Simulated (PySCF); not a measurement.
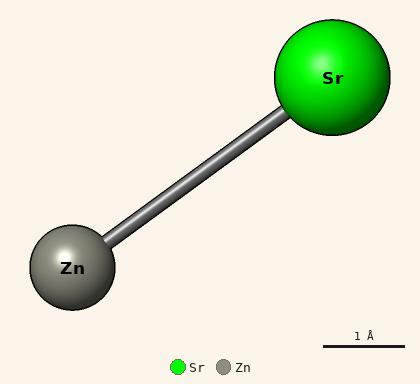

A diatomic species, drawn at its M06-2X/3-21G bond length. Charge 0, singlet. Program: PySCF 2.14.0; non-relativistic.

Give the equilibrium distance, the harmonic wavenumber and the dissociation energy to ground-configuration atoms with B97-3/3-21G; LC-wPBE/3-21G; M06-2X/3-21G; MN15/3-21G; PBE/3-21G; PBE0/3-21G; r2SCAN/3-21G.

The species is SrZn.

```csv
level,r_e (Å),ω_e (cm⁻¹),D_e (eV)
B97-3/3-21G,4.044,48,0.11
LC-wPBE/3-21G,4.140,44,0.10
M06-2X/3-21G,4.023,49,0.09
MN15/3-21G,4.136,41,0.17
PBE/3-21G,3.767,71,0.26
PBE0/3-21G,3.963,55,0.16
r2SCAN/3-21G,3.842,67,0.23
```
